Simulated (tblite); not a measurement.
**Run report: C7H6NO2 (charge −1), geometry relaxation**

System: C7H6NO2, charge −1.
Method: GFN2-xTB geometry optimisation, gas phase (tblite 0.8.0).

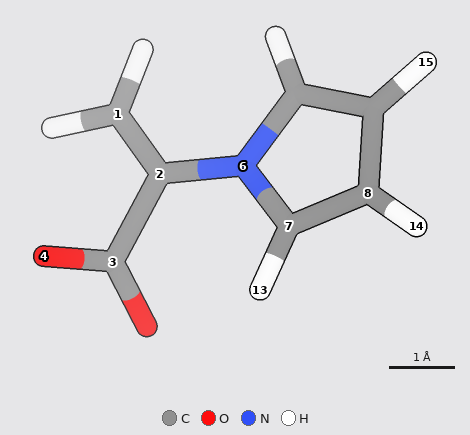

*The structure as given in the input (stick view, seen at a tilt; atoms are numbered from 1 in the order of the input).*

Bond lengths as drawn: C–C 1.33 to 1.55 Å, C–H 1.07 to 1.10 Å, C–N 1.39 to 1.40 Å and C–O 1.26 to 1.27 Å.

The input:
```
{"job": {"xc": "GFN2-xTB", "basis": "xTB", "kind": "relax"}, "charge": -1, "multiplicity": 1}
C     -2.238200     0.012400    -0.568800
C     -1.197300    -0.229900     0.222900
C     -1.513800    -0.885500     1.591000
O     -2.227600    -0.164700     2.355600
O     -1.086700    -2.058300     1.759100
N      0.146800     0.039700    -0.051800
C      1.256500    -0.168300     0.763000
C      2.410100     0.255200     0.140200
C      2.029000     0.745600    -1.121900
C      0.652900     0.611100    -1.210900
H     -2.158100     0.469100    -1.545200
H     -3.253800    -0.237000    -0.228500
H      1.116600    -0.620800     1.752100
H      3.405200     0.194100     0.546900
H      2.665900     1.170300    -1.883700
H     -0.014900     0.875800    -2.007900
```

The first line tells a small driver script what to run in tblite; the rest is the geometry in Å.

Command:
```bash
OMP_NUM_THREADS=1 python <driver script> task.json out
```

Log:
```
step      E/eV     max force
  0    -797.50215    2.075
  1    -797.61921    0.765
  2    -797.63816    0.433
  3    -797.65634    0.340
  4    -797.66853    0.357
  5    -797.67486    0.189
  6    -797.67900    0.194
  7    -797.68268    0.162
  8    -797.68503    0.130
  9    -797.68667    0.113
 10    -797.68851    0.120
 11    -797.69062    0.156
 12    -797.69249    0.133
 13    -797.69371    0.101
 14    -797.69457    0.074
 15    -797.69528    0.068
 16    -797.69586    0.066
 17    -797.69631    0.060
 18    -797.69672    0.056
 19    -797.69711    0.061
 20    -797.69745    0.053
 21    -797.69771    0.039
 22    -797.69786    0.030
 23    -797.69794    0.022
 24    -797.69799    0.019
 25    -797.69803    0.017
 26    -797.69809    0.024
 27    -797.69815    0.022
 28    -797.69820    0.013
 29    -797.69822    0.010
 30    -797.69823    0.010
 31    -797.69824    0.010
 32    -797.69826    0.012
 33    -797.69828    0.013
 34    -797.69832    0.018
 35    -797.69836    0.016
 36    -797.69839    0.015
 37    -797.69842    0.013
 38    -797.69844    0.010
 39    -797.69846    0.008
 40    -797.69847    0.009
 41    -797.69848    0.009
 42    -797.69849    0.011
 43    -797.69851    0.011
 44    -797.69852    0.014
 45    -797.69855    0.015
 46    -797.69858    0.017
 47    -797.69864    0.020
 48    -797.69871    0.024
 49    -797.69881    0.026
 50    -797.69893    0.028
 51    -797.69906    0.031
 52    -797.69923    0.044
 53    -797.69942    0.045
 54    -797.69894    0.235
 55    -797.69968    0.032
 56    -797.69978    0.024
 57    -797.69999    0.066
 58    -797.70006    0.032
 59    -797.70023    0.020
 60    -797.70041    0.037
 61    -797.70056    0.041
 62    -797.70066    0.036
 63    -797.70074    0.053
 64    -797.70081    0.017
 65    -797.70089    0.018
 66    -797.70101    0.057
 67    -797.70107    0.058
 68    -797.70116    0.028
 69    -797.70130    0.053
 70    -797.70139    0.043
 71    -797.70149    0.028
 72    -797.70160    0.035
 73    -797.70172    0.039
 74    -797.70187    0.051
 75    -797.70196    0.062
 76    -797.70207    0.030
 77    -797.70214    0.032
 78    -797.70219    0.016
 79    -797.70222    0.013
 80    -797.70224    0.012
 81    -797.70226    0.010
 82    -797.70228    0.008
 83    -797.70229    0.005
 84    -797.70229    0.004
 85    -797.70229    0.005
 86    -797.70230    0.005
 87    -797.70230    0.005
 88    -797.70230    0.004
 89    -797.70231    0.004
 90    -797.70231    0.004
 91    -797.70231    0.003
 92    -797.70231    0.003
 93    -797.70231    0.003
 94    -797.66875    1.095
 95    -797.68692    0.928
 96    -797.69744    0.198
 97    -797.70083    0.127
 98    -797.70200    0.202
 99    -797.70235    0.064
100    -797.70248    0.033
101    -797.70264    0.029
102    -797.70275    0.036
103    -797.70285    0.028
104    -797.70291    0.015
105    -797.70294    0.014
106    -797.70295    0.012
107    -797.70297    0.009
108    -797.70299    0.012
109    -797.70300    0.012
110    -797.70302    0.010
111    -797.70303    0.009
112    -797.70305    0.009
113    -797.70306    0.011
114    -797.70307    0.009
115    -797.70307    0.006
116    -797.70308    0.006
117    -797.70309    0.006
118    -797.70309    0.005
119    -797.70310    0.005
120    -797.70310    0.004
121    -797.70310    0.006
122    -797.70311    0.008
123    -797.70311    0.007
124    -797.70312    0.005
125    -797.70312    0.004
126    -797.70312    0.004
127    -797.70313    0.004
128    -797.70313    0.005
129    -797.70313    0.005
130    -797.70314    0.006
131    -797.70315    0.007
132    -797.70316    0.008
133    -797.70317    0.010
134    -797.70318    0.013
135    -797.70320    0.014
136    -797.70324    0.016
137    -797.70327    0.016
138    -797.70330    0.013
139    -797.70333    0.011
140    -797.70334    0.012
141    -797.70337    0.012
142    -797.70340    0.017
143    -797.70345    0.020
144    -797.70350    0.017
145    -797.70356    0.021
146    -797.70363    0.031
147    -797.70374    0.036
148    -797.70389    0.041
149    -797.70407    0.049
150    -797.70398    0.118
151    -797.70438    0.032
152    -797.70450    0.030
153    -797.70473    0.024
154    -797.70479    0.028
155    -797.70488    0.024
156    -797.70492    0.015
157    -797.70495    0.015
158    -797.70497    0.013
159    -797.70499    0.009
160    -797.70500    0.009
161    -797.70502    0.009
162    -797.70502    0.009
163    -797.70503    0.008
164    -797.70503    0.006
165    -797.70504    0.004
166    -797.70504    0.005
167    -797.70504    0.004
168    -797.70504    0.003
169    -797.70504    0.005
170    -797.70505    0.005
171    -797.70505    0.004
172    -797.70505    0.004
173    -797.70505    0.003
174    -797.70506    0.004
175    -797.70506    0.004
176    -797.70506    0.004
177    -797.70506    0.005
178    -797.70506    0.004
179    -797.70506    0.003
```

Trajectory as extended XYZ (Å, eV, eV/Å), 12 frames, from step=0 to step=179:
```
16
Properties=species:S:1:pos:R:3:forces:R:3 step=0 energy=-797.50215
C    -2.2382    0.0124   -0.5688   -0.2360  -0.0070  -0.0100
C    -1.1973   -0.2299    0.2229    0.1150  -0.1460   0.3800
C    -1.5138   -0.8855    1.5910   -0.7540  -0.3370   1.5510
O    -2.2276   -0.1647    2.3556    1.2370  -1.2270  -1.1270
O    -1.0867   -2.0583    1.7591   -0.4400   1.4790  -0.1600
N     0.1468    0.0397   -0.0518    1.8130   0.5230  -0.6020
C     1.2565   -0.1683    0.7630   -0.8990  -0.2500   0.3620
C     2.4101    0.2552    0.1402   -0.7790  -0.3070   0.2750
C     2.0290    0.7456   -1.1219   -1.0210   0.0420  -0.2140
C     0.6529    0.6111   -1.2109    0.2180  -0.2210   0.5130
H    -2.1581    0.4691   -1.5452   -0.0570   0.0030  -0.0850
H    -3.2538   -0.2370   -0.2285    0.7810   0.1710  -0.1950
H     1.1166   -0.6208    1.7521    0.1080   0.3020  -0.7020
H     3.4052    0.1941    0.5469   -0.1180   0.0320  -0.0440
H     2.6659    1.1703   -1.8837   -0.0830  -0.0890   0.1250
H    -0.0149    0.8758   -2.0079    0.1150   0.0310  -0.0670
16
Properties=species:S:1:pos:R:3:forces:R:3 step=16 energy=-797.69586
C    -2.1929    0.0250   -0.5796   -0.0030   0.0090  -0.0140
C    -1.1822   -0.2222    0.2455    0.0240   0.0240  -0.0570
C    -1.4885   -0.8955    1.6422   -0.0320  -0.0250  -0.0150
O    -2.1734   -0.2057    2.4005    0.0310   0.0020   0.0430
O    -1.0352   -2.0364    1.7750    0.0400   0.0150   0.0110
N     0.1501    0.0568   -0.0751    0.0190   0.0010   0.0140
C     1.2001   -0.1698    0.7586    0.0070  -0.0220   0.0300
C     2.3533    0.2393    0.1473    0.0030   0.0040   0.0070
C     1.9897    0.7443   -1.1186   -0.0170  -0.0090  -0.0090
C     0.6324    0.6153   -1.2226   -0.0350   0.0000  -0.0050
H    -2.0870    0.4588   -1.5645   -0.0180   0.0090  -0.0420
H    -3.1948   -0.2027   -0.2647   -0.0410  -0.0020  -0.0030
H     1.0385   -0.6252    1.7144    0.0350   0.0000   0.0240
H     3.3473    0.1899    0.5529   -0.0150  -0.0080   0.0080
H     2.6488    1.1510   -1.8656   -0.0040  -0.0080   0.0220
H    -0.0137    0.8860   -2.0338    0.0060   0.0100  -0.0150
16
Properties=species:S:1:pos:R:3:forces:R:3 step=32 energy=-797.69826
C    -2.1995    0.0279   -0.5897   -0.0030  -0.0030  -0.0010
C    -1.1904   -0.2183    0.2384    0.0030   0.0070  -0.0030
C    -1.4759   -0.8923    1.6401    0.0020  -0.0060   0.0100
O    -2.1445   -0.2070    2.4165    0.0010   0.0060   0.0030
O    -1.0057   -2.0275    1.7656   -0.0030  -0.0080  -0.0030
N     0.1442    0.0572   -0.0735    0.0030  -0.0020  -0.0020
C     1.1928   -0.1720    0.7629    0.0010   0.0070   0.0020
C     2.3466    0.2358    0.1526   -0.0020  -0.0030  -0.0040
C     1.9857    0.7398   -1.1146    0.0000   0.0030   0.0000
C     0.6284    0.6142   -1.2208    0.0010   0.0020   0.0000
H    -2.0941    0.4565   -1.5782    0.0000   0.0020  -0.0060
H    -3.2040   -0.1978   -0.2783   -0.0090  -0.0050   0.0060
H     1.0379   -0.6244    1.7214   -0.0020   0.0020  -0.0020
H     3.3390    0.1828    0.5612   -0.0060   0.0000  -0.0010
H     2.6477    1.1467   -1.8582    0.0030  -0.0030   0.0020
H    -0.0158    0.8872   -2.0333    0.0100   0.0020  -0.0010
16
Properties=species:S:1:pos:R:3:forces:R:3 step=48 energy=-797.69871
C    -2.2047    0.0233   -0.5904    0.0070  -0.0070   0.0000
C    -1.1923   -0.2149    0.2361    0.0040  -0.0150  -0.0100
C    -1.4685   -0.8945    1.6388   -0.0020   0.0020  -0.0020
O    -2.0971   -0.1962    2.4367    0.0060   0.0030   0.0030
O    -1.0317   -2.0452    1.7415   -0.0050   0.0070  -0.0100
N     0.1415    0.0649   -0.0767   -0.0080   0.0120   0.0150
C     1.1869   -0.1632    0.7635   -0.0110  -0.0050   0.0110
C     2.3442    0.2366    0.1557   -0.0110  -0.0050   0.0110
C     1.9888    0.7367   -1.1142   -0.0030   0.0100   0.0000
C     0.6311    0.6174   -1.2241   -0.0090  -0.0040   0.0050
H    -2.1042    0.4520   -1.5799    0.0030   0.0020   0.0030
H    -3.2070   -0.2131   -0.2783    0.0020   0.0070   0.0010
H     1.0276   -0.6071    1.7249   -0.0040  -0.0110   0.0120
H     3.3326    0.1802    0.5724    0.0140   0.0070  -0.0180
H     2.6553    1.1372   -1.8565    0.0100   0.0080  -0.0150
H    -0.0101    0.8950   -2.0374    0.0070  -0.0100  -0.0050
16
Properties=species:S:1:pos:R:3:forces:R:3 step=65 energy=-797.70089
C    -2.2058    0.0101   -0.6024    0.0050  -0.0080   0.0020
C    -1.1975   -0.2181    0.2317    0.0010  -0.0030  -0.0050
C    -1.4547   -0.9100    1.6323    0.0000  -0.0050  -0.0120
O    -1.8572   -0.1552    2.5198    0.0060   0.0140   0.0010
O    -1.2241   -2.1225    1.6422    0.0030   0.0010  -0.0020
N     0.1337    0.0856   -0.0679   -0.0040  -0.0090  -0.0020
C     1.1747   -0.1304    0.7813   -0.0110  -0.0060  -0.0050
C     2.3351    0.2581    0.1708   -0.0050  -0.0080   0.0060
C     1.9861    0.7360   -1.1094   -0.0030  -0.0080  -0.0020
C     0.6288    0.6161   -1.2228   -0.0110  -0.0050   0.0020
H    -2.1009    0.4519   -1.5859    0.0010   0.0040   0.0070
H    -3.2075   -0.2541   -0.3114    0.0000   0.0080   0.0110
H     1.0084   -0.5515    1.7524    0.0020   0.0000  -0.0010
H     3.3248    0.2040    0.5847    0.0050   0.0110   0.0130
H     2.6575    1.1164   -1.8581    0.0020   0.0140  -0.0030
H    -0.0089    0.8725   -2.0455    0.0080   0.0010  -0.0090
16
Properties=species:S:1:pos:R:3:forces:R:3 step=81 energy=-797.70226
C    -2.2091    0.0086   -0.6033    0.0000  -0.0020   0.0010
C    -1.1969   -0.2381    0.2201    0.0070  -0.0040  -0.0020
C    -1.4472   -0.9224    1.6248    0.0080  -0.0060  -0.0010
O    -1.6998   -0.1369    2.5415   -0.0040   0.0060   0.0050
O    -1.3587   -2.1528    1.6126   -0.0010   0.0000  -0.0020
N     0.1337    0.0671   -0.0786   -0.0020   0.0100   0.0020
C     1.1690   -0.1271    0.7825   -0.0020   0.0010  -0.0020
C     2.3292    0.2788    0.1829   -0.0010  -0.0050   0.0000
C     1.9862    0.7410   -1.1048   -0.0030   0.0010   0.0000
C     0.6323    0.5976   -1.2319   -0.0060  -0.0010  -0.0020
H    -2.1081    0.4677   -1.5791    0.0020   0.0050   0.0000
H    -3.2101   -0.2538   -0.3086   -0.0040  -0.0010   0.0000
H     0.9982   -0.5369    1.7577    0.0030  -0.0020  -0.0030
H     3.3144    0.2482    0.6100    0.0020   0.0040   0.0060
H     2.6573    1.1332   -1.8480    0.0050  -0.0040   0.0020
H     0.0019    0.8347   -2.0659   -0.0050  -0.0010  -0.0020
16
Properties=species:S:1:pos:R:3:forces:R:3 step=97 energy=-797.70083
C    -2.1955   -0.1086   -0.6553   -0.0830   0.0200  -0.0760
C    -1.1917   -0.2835    0.1944    0.0880  -0.0420   0.0820
C    -1.4476   -0.8977    1.6335   -0.0240  -0.0770  -0.0450
O    -1.6662   -0.0577    2.5085    0.0020   0.0320   0.0370
O    -1.4017   -2.1304    1.6856    0.0100   0.0890  -0.0240
N     0.1360    0.0527   -0.0884   -0.0170   0.0170  -0.0280
C     1.1864   -0.2620    0.7200   -0.0250   0.0310  -0.0630
C     2.3380    0.2118    0.1531   -0.0030   0.0140  -0.0760
C     1.9737    0.8484   -1.0555   -0.0620  -0.0170   0.0850
C     0.6150    0.7334   -1.1716    0.0110  -0.0360   0.0760
H    -2.0959    0.3007   -1.6552    0.0280  -0.0110   0.0510
H    -3.1948   -0.3850   -0.3620    0.0410   0.0020  -0.0090
H     1.0322   -0.8015    1.6361    0.0090   0.0450  -0.0970
H     3.3314    0.1118    0.5525   -0.0230   0.0210  -0.0220
H     2.6246    1.3446   -1.7545    0.0250  -0.0410   0.0510
H    -0.0321    1.1048   -1.9444    0.0210  -0.0460   0.0590
16
Properties=species:S:1:pos:R:3:forces:R:3 step=113 energy=-797.70306
C    -2.1927   -0.1078   -0.6558   -0.0040  -0.0010  -0.0030
C    -1.1918   -0.2836    0.1989    0.0050  -0.0020  -0.0030
C    -1.4498   -0.8959    1.6355   -0.0020  -0.0020  -0.0050
O    -1.6661   -0.0563    2.5126    0.0000   0.0000   0.0010
O    -1.4033   -2.1277    1.6850   -0.0020   0.0050   0.0020
N     0.1341    0.0530   -0.0867   -0.0020   0.0000  -0.0030
C     1.1860   -0.2614    0.7165   -0.0010  -0.0050  -0.0030
C     2.3366    0.2123    0.1495   -0.0020   0.0000  -0.0010
C     1.9690    0.8504   -1.0534   -0.0030   0.0030  -0.0020
C     0.6112    0.7330   -1.1682    0.0000   0.0040   0.0010
H    -2.0821    0.3022   -1.6526    0.0050  -0.0030   0.0060
H    -3.1921   -0.3857   -0.3694    0.0010   0.0030  -0.0020
H     1.0324   -0.8060    1.6263    0.0060   0.0000   0.0090
H     3.3306    0.1186    0.5462    0.0020  -0.0020   0.0010
H     2.6283    1.3391   -1.7485   -0.0040   0.0000  -0.0010
H    -0.0386    1.0977   -1.9393    0.0010   0.0010   0.0030
16
Properties=species:S:1:pos:R:3:forces:R:3 step=130 energy=-797.70314
C    -2.1901   -0.1105   -0.6581   -0.0020   0.0010   0.0010
C    -1.1913   -0.2859    0.1993    0.0010   0.0030   0.0010
C    -1.4522   -0.8942    1.6370   -0.0030   0.0000  -0.0040
O    -1.6656   -0.0518    2.5122    0.0020   0.0020   0.0000
O    -1.4109   -2.1260    1.6894    0.0000   0.0030   0.0010
N     0.1348    0.0508   -0.0855   -0.0010   0.0010   0.0010
C     1.1880   -0.2650    0.7154    0.0000   0.0020   0.0020
C     2.3374    0.2111    0.1478    0.0000   0.0010  -0.0040
C     1.9674    0.8524   -1.0527   -0.0040   0.0030  -0.0030
C     0.6096    0.7346   -1.1655   -0.0020  -0.0010   0.0000
H    -2.0755    0.2973   -1.6553    0.0000  -0.0040   0.0040
H    -3.1911   -0.3845   -0.3737    0.0020  -0.0030  -0.0010
H     1.0369   -0.8086    1.6263    0.0010  -0.0060   0.0000
H     3.3325    0.1169    0.5418   -0.0010  -0.0020   0.0040
H     2.6243    1.3438   -1.7482    0.0010   0.0000   0.0010
H    -0.0425    1.1014   -1.9335    0.0040   0.0030  -0.0020
16
Properties=species:S:1:pos:R:3:forces:R:3 step=146 energy=-797.70363
C    -2.1779   -0.1544   -0.6734   -0.0080   0.0120   0.0030
C    -1.1878   -0.2931    0.2003    0.0090   0.0060  -0.0050
C    -1.4676   -0.8567    1.6531    0.0110  -0.0070   0.0090
O    -1.6392    0.0138    2.5097    0.0120   0.0140  -0.0160
O    -1.4848   -2.0874    1.7340    0.0100  -0.0030  -0.0060
N     0.1375    0.0497   -0.0835    0.0060   0.0020  -0.0050
C     1.1976   -0.2965    0.6948   -0.0010  -0.0020   0.0040
C     2.3432    0.1948    0.1317   -0.0030  -0.0010   0.0060
C     1.9639    0.8797   -1.0418   -0.0030  -0.0110   0.0130
C     0.6040    0.7690   -1.1441    0.0040   0.0020  -0.0010
H    -2.0558    0.2235   -1.6812    0.0070  -0.0050  -0.0040
H    -3.1788   -0.4288   -0.3906   -0.0120  -0.0060  -0.0040
H     1.0559   -0.8738    1.5864   -0.0120  -0.0020   0.0050
H     3.3401    0.0823    0.5169    0.0000   0.0050  -0.0170
H     2.6174    1.3928   -1.7258   -0.0250  -0.0080   0.0160
H    -0.0560    1.1669   -1.8899    0.0050   0.0030   0.0020
16
Properties=species:S:1:pos:R:3:forces:R:3 step=162 energy=-797.70502
C    -2.1628   -0.2241   -0.7036   -0.0010   0.0060   0.0010
C    -1.1893   -0.3076    0.1950   -0.0030  -0.0080  -0.0030
C    -1.4707   -0.7921    1.6748   -0.0050  -0.0030   0.0050
O    -1.5575    0.1276    2.4920    0.0010   0.0050   0.0010
O    -1.5686   -2.0136    1.8139    0.0020   0.0010  -0.0020
N     0.1341    0.0458   -0.0828    0.0010   0.0010   0.0020
C     1.1999   -0.3516    0.6618    0.0010  -0.0030  -0.0010
C     2.3421    0.1628    0.1121   -0.0010   0.0010   0.0000
C     1.9520    0.9185   -1.0128    0.0020   0.0010   0.0010
C     0.5903    0.8233   -1.1045    0.0010  -0.0010   0.0000
H    -2.0170    0.1062   -1.7251    0.0010   0.0020  -0.0030
H    -3.1667   -0.5017   -0.4341   -0.0020  -0.0020   0.0030
H     1.0615   -0.9780    1.5204    0.0000  -0.0010   0.0010
H     3.3445    0.0215    0.4721   -0.0010   0.0000  -0.0010
H     2.5984    1.4695   -1.6722    0.0020   0.0040   0.0000
H    -0.0787    1.2754   -1.8104   -0.0010  -0.0030  -0.0030
16
Properties=species:S:1:pos:R:3:forces:R:3 step=179 energy=-797.70506
C    -2.1642   -0.2227   -0.7031    0.0020   0.0000  -0.0010
C    -1.1892   -0.3104    0.1936    0.0000   0.0000   0.0000
C    -1.4698   -0.7924    1.6746   -0.0020  -0.0010   0.0010
O    -1.5569    0.1299    2.4889    0.0010   0.0010  -0.0010
O    -1.5668   -2.0134    1.8172    0.0010   0.0010  -0.0010
N     0.1344    0.0427   -0.0847    0.0000   0.0000  -0.0010
C     1.2000   -0.3535    0.6608   -0.0010  -0.0010   0.0000
C     2.3420    0.1636    0.1130    0.0000   0.0000   0.0000
C     1.9522    0.9195   -1.0118    0.0000   0.0000   0.0010
C     0.5908    0.8214   -1.1056    0.0000   0.0000   0.0000
H    -2.0195    0.1103   -1.7240   -0.0010   0.0000  -0.0010
H    -3.1680   -0.5002   -0.4327    0.0030   0.0010   0.0010
H     1.0617   -0.9805    1.5190    0.0010  -0.0010   0.0000
H     3.3442    0.0234    0.4740   -0.0010   0.0010   0.0000
H     2.5985    1.4732   -1.6692   -0.0010  -0.0010   0.0000
H    -0.0778    1.2711   -1.8134   -0.0010   0.0000   0.0010
```

Results in brief:

| quantity | value |
| --- | --- |
| outcome | converged |
| total energy | −797.7051 eV |
| hardware | 1 CPU thread, shared host |
| peak memory | 0.18 GiB |

Time and hardware: the GFN2-xTB geometry optimisation behind this (16 atoms in its input) took 0.41 s on one thread of Arm Neoverse V2. The machine was shared with other jobs.
